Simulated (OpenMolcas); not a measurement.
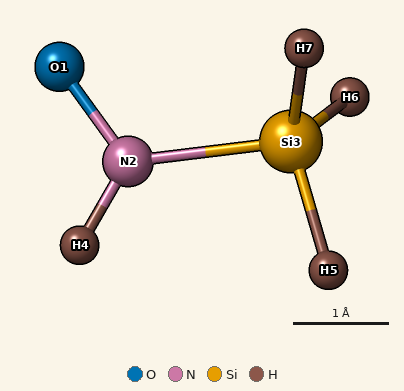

The structure (ball-and-stick view, seen at a tilt; atoms are numbered from 1 in the order of the input).

**Excited-state calculation of SiNH₄O (part 1 of 3)**

System: SiNH₄O, multiplicity 2, SMILES [O]N[SiH3].
Method: CASSCF/ANO-S-VDZ (OpenMolcas 26.06).

The geometry comes from this level: GFN2-xTB.

**Input file**
```
>>> EXPORT MOLCAS_PRINT=2

&GATEWAY
  Coord
  7
  angstrom
  O       -0.319550      -1.681360       0.963970
  N       -0.466220      -0.878510      -0.025620
  Si       0.335030       0.684380      -0.030540
  H       -1.070320      -1.232130      -0.770820
  H       -0.101510       1.229980      -1.314450
  H       -0.150000       1.433580       1.125080
  H        1.772560       0.444060       0.052370
  Basis
  ANO-S-VDZ
  Group
  NoSym

&SEWARD

&RASSCF
  FileOrb
  $CurrDir/step1.UnaOrb
  Spin
  2
  Nactel
  3 0 0
  Inactive
  15
  Ras2
  3
  CIRoot
  5 5 1
  OrbListing
  NoCore
  OrbAppear
  Compact
```

Run on 1 thread of Arm Neoverse V1, 24 GiB of memory available, shared host.

Launched with:
```bash
export MOLCAS_MEM=1860
pymolcas step2.inp > step2.log
```

**Log**
```
--- Start Module: gateway ---

                                              &GATEWAY

                       available to each process: 1.9 GB of memory, 1 thread

++    Symmetry information:
      ---------------------

                    Character Table for C1

                             E
                    a        1  x, y, xy, Rz, z, xz, Ry, yz, Rx, I
--

++    Basis set information:
      ----------------------

      Basis set label: O.ANO-S...3S2P.

      Electronic valence basis set:
      ------------------
      Associated Effective Charge   8.000000 au
      Associated Actual Charge      8.000000 au
      Nuclear Model: Point charge

      Shell  nPrim  nBasis  Cartesian Spherical Contaminant
         s      10       3        X
         p       6       2        X

      Basis set label: N.ANO-S...3S2P.

      Electronic valence basis set:
      ------------------
      Associated Effective Charge   7.000000 au
      Associated Actual Charge      7.000000 au
      Nuclear Model: Point charge

      Shell  nPrim  nBasis  Cartesian Spherical Contaminant
         s      10       3        X
         p       6       2        X

      Basis set label: SI.ANO-S...4S3P.

      Electronic valence basis set:
      ------------------
      Associated Effective Charge  14.000000 au
      Associated Actual Charge     14.000000 au
      Nuclear Model: Point charge

      Shell  nPrim  nBasis  Cartesian Spherical Contaminant
         s      13       4        X
         p      10       3        X

      Basis set label: H.ANO-S...2S.

      Electronic valence basis set:
      ------------------
      Associated Effective Charge   1.000000 au
      Associated Actual Charge      1.000000 au
      Nuclear Model: Point charge

      Shell  nPrim  nBasis  Cartesian Spherical Contaminant
         s       7       2        X
--

++    Molecular structure info:
      -------------------------

                    ************************************************
                    **** Cartesian Coordinates / bohr, angstrom ****
                    ************************************************

     Center  Label                x              y              z                     x              y              z
        1      O1              -0.603862      -3.177310       1.821639             -0.319550      -1.681360       0.963970
        2      N2              -0.881028      -1.660143      -0.048415             -0.466220      -0.878510      -0.025620
        3      SI3              0.633115       1.293291      -0.057712              0.335030       0.684380      -0.030540
        4      H4              -2.022612      -2.328388      -1.456639             -1.070320      -1.232130      -0.770820
        5      H5              -0.191826       2.324325      -2.483951             -0.101510       1.229980      -1.314450
        6      H6              -0.283459       2.709074       2.126093             -0.150000       1.433580       1.125080
        7      H7               3.349653       0.839152       0.098965              1.772560       0.444060       0.052370

                    ***************************************
                    *    InterNuclear Distances / bohr    *
                    ***************************************

               1 O1            2 N2            3 SI3           4 H4            5 H5            6 H6
    1 O1       0.000000
    2 N2       2.423988        0.000000
    3 SI3      5.004832        3.318959        0.000000
    4 H4       3.671597        1.932061        4.703875        0.000000
    5 H5       6.998276        4.720469        2.762280        5.104399        0.000000
    6 H6       5.902954        4.916872        2.759267        6.421576        4.626978        0.000000
    7 H7       5.893204        4.915980        2.758690        6.427631        4.628095        4.561289

               7 H7
    7 H7       0.000000

                    *******************************************
                    *    InterNuclear Distances / angstrom    *
                    *******************************************

               1 O1            2 N2            3 SI3           4 H4            5 H5            6 H6
    1 O1       0.000000
    2 N2       1.282719        0.000000
    3 SI3      2.648443        1.756317        0.000000
    4 H4       1.942926        1.022403        2.489183        0.000000
    5 H5       3.703328        2.497964        1.461736        2.701132        0.000000
    6 H6       3.123709        2.601897        1.460141        3.398152        2.448492        0.000000
    7 H7       3.118549        2.601425        1.459836        3.401356        2.449083        2.413730

               7 H7
    7 H7       0.000000

                    **************************************
                    *    Valence Bond Angles / degree    *
                    **************************************
                          Atom centers                 Phi
                      1 O1       2 N2       4 H4       114.42
                      5 H5       3 SI3      6 H6       113.86
                      5 H5       3 SI3      7 H7       113.92
                      6 H6       3 SI3      7 H7       111.51
--

            Nuclear Potential Energy            108.34835554 au

--- Stop Module: gateway /rc=_RC_ALL_IS_WELL_ ---

--- Start Module: seward ---

                                              &SEWARD

                       available to each process: 1.9 GB of memory, 1 thread

               SEWARD will generate:
                  Multipole Moment integrals up to order  2
                  Kinetic Energy integrals
                  Nuclear Attraction integrals (point charge)
                  One-Electron Hamiltonian integrals
                  Velocity integrals
                  Orbital angular momentum around ( -0.0552  -0.5534   0.4050 )
                  Velocity quadrupole around ( -0.0552  -0.5534   0.4050 )
                  Two-Electron Repulsion integrals

                   Integrals are discarded if absolute value <: 1.00E-14
                   Integral cutoff threshold is set to       <: 1.00E-16

            Nuclear Potential Energy            108.34835554 au

      Basis set specifications :
      Symmetry species         a
      Basis functions           39

--- Stop Module: seward /rc=_RC_ALL_IS_WELL_ ---

--- Start Module: rasscf ---

                                              &RASSCF

                       available to each process: 1.9 GB of memory, 1 thread

      Header of the ONEINT file:
      --------------------------

      OrdInt status: non-squared

      Cartesian coordinates in angstrom:
      -----------------------------------------------------
      No.  Label        X            Y            Z
      -----------------------------------------------------
       1   O1        -0.31955000  -1.68136000   0.96397000
       2   N2        -0.46622000  -0.87851000  -0.02562000
       3   SI3        0.33503000   0.68438000  -0.03054000
       4   H4        -1.07032000  -1.23213000  -0.77082000
       5   H5        -0.10151000   1.22998000  -1.31445000
       6   H6        -0.15000000   1.43358000   1.12508000
       7   H7         1.77256000   0.44406000   0.05237000
      -----------------------------------------------------
      Nuclear repulsion energy =  108.34835554

++    Wave function specifications:
      -----------------------------

      Number of closed shell electrons          30
      Number of electrons in active shells       3
      Max number of holes in RAS1 space          0
      Max nr of electrons in RAS3 space          0
      Number of inactive orbitals               15
      Number of active orbitals                  3
      Number of secondary orbitals              21
      Spin quantum number                      0.5
      State symmetry                             1
--

++    Orbital specifications:
      -----------------------

      Symmetry species                           1
                                                 a
      Frozen orbitals                            0
      Inactive orbitals                         15
      Active orbitals                            3
      RAS1 orbitals                              0
      RAS2 orbitals                              3
      RAS3 orbitals                              0
      Secondary orbitals                        21
      Deleted orbitals                           0
      Number of basis functions                 39
--

++    CI expansion specifications:
      ----------------------------

      Number of CSFs                             8
      Number of determinants                     9
      Number of root(s) required                 5
      Root chosen for geometry opt.              5
      CI roots used                              1     2     3     4     5
      weights                                0.200 0.200 0.200 0.200 0.200
      highest root included in the CI            5
      max. size of the explicit Hamiltonian      8
--

++    Optimization specifications:
      ----------------------------

      RASSCF algorithm: Conventional
      Maximum number of macro iterations       200
      Maximum number of SX iterations          100
      Threshold for RASSCF energy            1.000E-08
      Threshold for max MO rotation          1.000E-01
      Threshold for max BLB element          1.000E-04
      Level shift parameter                  5.000E-01
      Make Quasi-Newton update
--

      The MO-coefficients are taken from the file:
      step1.UnaOrb
      Title:UHF natural orbitals

      Total molecular charge    0.00

      ************************************************************************************************************************
      *                                            Wave function control section                                             *
      ************************************************************************************************************************

                                         RASSCF iterations: Energy and convergence statistics
                                         ----------------------------------------------------

          iter iter root      energy       change     param      element    value   shift minimum  type update hh:mm:ss
 Nr of preliminary CI iterations:   1
        1   1   90    0  -419.88925536    0.00E+00  -1.00E-01*  12  22 1  6.41E-02*  0.49   0.00    SX    NO    0:00:00
        2   1   29    0  -419.92542608   -3.62E-02*  1.31E-01*  18  31 1 -4.83E-02*  0.45   0.00    SX    NO    0:00:00
        3   1   14    0  -419.95322089   -2.78E-02*  1.61E-01*  18  34 1  5.09E-02*  0.40   0.00    SX    NO    0:00:00
        4   1   56    0  -419.98084166   -2.76E-02*  1.74E-01*  18  34 1  5.66E-02*  0.34   0.00    SX    NO    0:00:00
        5   1   16    0  -420.00701034   -2.62E-02*  3.86E-01*  18  34 1  5.52E-02*  0.30   2.50    QN   YES    0:00:00
        6   1   10    0  -420.05033110   -4.33E-02*  1.92E-01*  18  34 1  2.58E-02*  0.30   1.45    QN   YES    0:00:00
        7   1    9    0  -420.05919507   -8.86E-03*  8.05E-02   18  31 1  2.52E-02*  0.30   1.32    QN   YES    0:00:00
        8   1   10    0  -420.06298568   -3.79E-03* -5.46E-02   18  31 1  2.20E-02*  0.29   1.40    QN   YES    0:00:00
        9   1   10    0  -420.06630441   -3.32E-03* -6.12E-02   18  31 1  1.04E-02*  0.27   1.53    QN   YES    0:00:00
       10   1   11    0  -420.06826080   -1.96E-03*  1.88E-02   12  22 1 -4.35E-03*  0.26   1.02    QN   YES    0:00:00
       11   1   11    0  -420.06854100   -2.80E-04*  7.33E-02   11  19 1 -8.52E-03*  0.27   2.50    QN   YES    0:00:00
       12   1   11    0  -420.06849654    4.45E-05*  2.41E-02   18  34 1  7.64E-03*  0.27   0.49    LS   YES    0:00:00
       13   1   11    0  -420.06884566   -3.49E-04* -1.69E-02   18  34 1  4.45E-03*  0.27   1.82    QN   YES    0:00:00
       14   1   11    0  -420.06907526   -2.30E-04* -1.18E-02   11  19 1 -3.15E-03*  0.27   1.72    LS   YES    0:00:00
       15   1   11    0  -420.06912620   -5.09E-05* -1.19E-02   14  20 1 -3.80E-03*  0.27   1.06    QN   YES    0:00:00
       16   1   10    0  -420.06917186   -4.57E-05* -1.56E-02   14  20 1 -1.52E-03*  0.27   2.37    LS   YES    0:00:00
       17   1   11    0  -420.06918988   -1.80E-05*  7.30E-03   14  16 1  1.82E-03*  0.27   0.90    QN   YES    0:00:00
       18   1   11    0  -420.06922875   -3.89E-05* -7.29E-02   14  16 1  2.56E-03*  0.27   2.50    QN   YES    0:00:00
       19   1   15    0  -420.06878878    4.40E-04*  1.87E-02   12  22 1 -2.64E-02*  0.28   0.22    SX   YES    0:00:00
       20   1   13    0  -420.07022828   -1.44E-03* -3.14E-02   14  16 1  1.04E-02*  0.27   1.52    SX   YES    0:00:00
       21   1   13    0  -420.07119225   -9.64E-04* -4.27E-02   14  16 1  1.34E-02*  0.27   2.50    LS   YES    0:00:00
       22   1   13    0  -420.07264556   -1.45E-03* -5.60E-02   14  16 1  1.74E-02*  0.27   2.50    LS   YES    0:00:00
       23   1   14    0  -420.07479308   -2.15E-03*  1.24E-01*  14  16 1  2.27E-02*  0.27   2.50    QN   YES    0:00:00
       24   1   32    0  -420.06939204    5.40E-03*  1.48E-01*  12  22 1  3.46E-02*  0.27  -0.50    QN   YES    0:00:00
       25   1   17    0  -420.08061523   -1.12E-02*  3.06E-01*  14  16 1  3.22E-02*  0.26   2.50    QN   YES    0:00:00
       26   1   45    0  -420.09901198   -1.84E-02*  1.54E-01*  14  16 1  4.14E-02*  0.26   1.37    QN   YES    0:00:00
       27   1   39    0  -420.10340205   -4.39E-03* -5.11E-02   14  16 1  4.20E-02*  0.26   1.21    QN   YES    0:00:00
       28   1   60    0  -420.10483244   -1.43E-03* -3.09E-02   14  16 1  4.82E-02*  0.26   0.94    QN   YES    0:00:00
       29   1  101    0  -420.10368289    1.15E-03*  8.54E-02   14  16 1  4.59E-02*  0.26  -0.50    SX   YES    0:00:00
       30   1   65    0  -420.12154032   -1.79E-02* -3.28E-01*  14  16 1  4.39E-02*  0.25   2.50    QN   YES    0:00:00
       31   1   64    0  -420.16216517   -4.06E-02* -2.34E-01*  12  22 1  2.85E-02*  0.25   1.56    QN   YES    0:00:00
       32   1   16    0  -420.17417887   -1.20E-02* -5.28E-02   12  22 1  2.39E-02*  0.25   1.10    QN   YES    0:00:00
       33   1   14    0  -420.17715383   -2.97E-03*  5.46E-02   12  22 1  1.27E-02*  0.25   1.88    QN   YES    0:00:00
       34   1   15    0  -420.17997380   -2.82E-03*  1.37E-01*  18  21 1 -9.49E-03*  0.25   2.50    QN   YES    0:00:00
       35   1   25    0  -420.18563260   -5.66E-03*  2.18E-01*  10  20 1 -1.62E-02*  0.26   2.21    QN   YES    0:00:00
       36   1   22    0  -420.19247687   -6.84E-03* -1.26E-01*  12  22 1 -3.79E-02*  0.26   1.24    QN   YES    0:00:00
       37   1   14    0  -420.19707931   -4.60E-03* -1.41E-01*  12  22 1 -4.52E-02*  0.26   1.88    QN   YES    0:00:00
       38   1   13    0  -420.20587656   -8.80E-03* -1.17E-01*  12  22 1 -4.53E-02*  0.26   2.04    QN   YES    0:00:00
       39   1   19    0  -420.21712309   -1.12E-02*  6.09E-02   12  22 1 -3.30E-02*  0.25   1.90    QN   YES    0:00:00
       40   1   13    0  -420.22445528   -7.33E-03*  2.91E-02   12  22 1 -1.69E-02*  0.24   1.55    LS   YES    0:00:00
       41   1   12    0  -420.22551474   -1.06E-03*  4.25E-02   11  19 1  9.12E-03*  0.24   1.16    QN   YES    0:00:00
       42   1   12    0  -420.22645956   -9.45E-04*  3.27E-02   11  19 1  7.32E-03*  0.24   1.38    QN   YES    0:00:00
       43   1   11    0  -420.22684481   -3.85E-04* -1.09E-02   11  19 1  8.00E-03*  0.24   0.85    QN   YES    0:00:00
       44   1   11    0  -420.22696560   -1.21E-04* -6.19E-03   11  19 1  6.48E-03*  0.24   1.67    QN   YES    0:00:00
       45   1   11    0  -420.22705852   -9.29E-05*  5.17E-03   14  20 1  4.53E-03*  0.24   1.75    QN   YES    0:00:00
       46   1   10    0  -420.22711976   -6.12E-05*  3.38E-03   14  20 1  2.47E-03*  0.24   1.47    QN   YES    0:00:00
       47   1   10    0  -420.22714135   -2.16E-05*  1.01E-03   14  20 1  9.13E-04*  0.24   1.40    QN   YES    0:00:00
       48   1    9    0  -420.22714712   -5.78E-06*  1.02E-03   13  16 1  2.34E-04*  0.24   1.35    QN   YES    0:00:00
       49   1    9    0  -420.22714856   -1.43E-06*  7.27E-04   12  22 1 -1.57E-04*  0.24   1.40    QN   YES    0:00:00
       50   1    8    0  -420.22714902   -4.56E-07*  3.70E-04   10  20 1  1.17E-04*  0.24   1.37    QN   YES    0:00:00
       51   1    8    0  -420.22714915   -1.39E-07*  2.17E-04   16  20 1  5.26E-05   0.24   1.37    QN   YES    0:00:00
       52   1    7    0  -420.22714920   -4.25E-08* -1.06E-04   10  17 1  2.22E-05   0.24   1.43    QN   YES    0:00:00
       53   1    7    0  -420.22714921   -1.56E-08* -8.88E-05   10  20 1 -1.64E-05   0.24   1.50    QN   YES    0:00:00
       54   1    6    0  -420.22714922   -6.59E-09  -6.54E-05   14  20 1  9.66E-06   0.24   1.49    QN   YES    0:00:00
      Convergence after 54 iterations
       55   1    6    0  -420.22714922   -2.55E-09  -6.54E-05   14  20 1  7.76E-06   0.24   1.49    QN   YES    0:00:00

      ************************************************************************************************************************
                                                      Wave function printout:
                       occupation of active orbitals, and spin coupling of open shells (u,d: Spin up or down)
      ************************************************************************************************************************
```

Timing: the OpenMolcas run behind this (7 atoms in its input) took 6.6 s of wall time on one thread of Arm Neoverse V1. The machine was shared, so the time is rough.
